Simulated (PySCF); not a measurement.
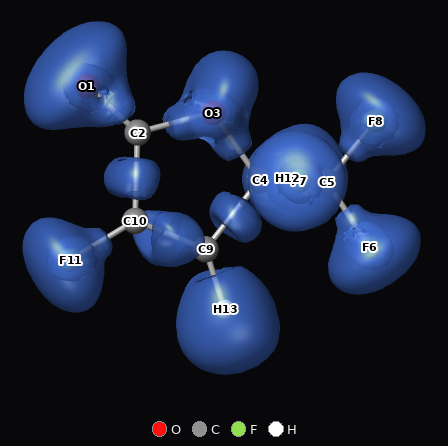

C5H2F4O2. Isosurface of the electron localisation function at 0.75 (blue), seen across its widest extent. Core shells and regions of very low density are left out.

Geometry: GFN2-xTB.

All numbers below come from PBE0/pcSseg-1, SCF density, gas phase, non-relativistic in PySCF 2.14.0.

```
atom    x (Å)    y (Å)    z (Å)
   O   2.5626  -0.1654   1.5491
   C   1.6655  -0.1340   0.7732
   O   0.5565  -0.9240   0.8528
   C  -0.3381  -0.6520  -0.2003
   C  -1.6700  -0.1280   0.3820
   F  -2.5139   0.1912  -0.6076
   F  -1.4901   0.9666   1.1186
   F  -2.2759  -1.0353   1.1407
   C   0.3246   0.3928  -1.0453
   C   1.4793   0.6986  -0.4590
   F   2.3835   1.5747  -0.8477
   H  -0.5655  -1.5808  -0.7413
   H  -0.1229   0.7960  -1.9330
```

### Where are the electrons localised?

At this value the surface marks out four regions between bonded C–C atoms (shared pairs), two regions around hydrogen nuclei, four regions on F in which the atom's valence shell and bonds are merged and two regions on O in which the atom's valence shell and bonds are merged. Along the contacts the grid gives the following. C–O (1.19 Å): the ELF peaks at about 0.85 between the atoms; a multiple bond. C–F (1.32 Å): the ELF peaks at about 0.85 between the atoms (a polar covalent bond).

Cost: the PBE0/pcSseg-1 NMR shielding run behind this (13 atoms in its input) took 2 min on one thread (processor not recorded).
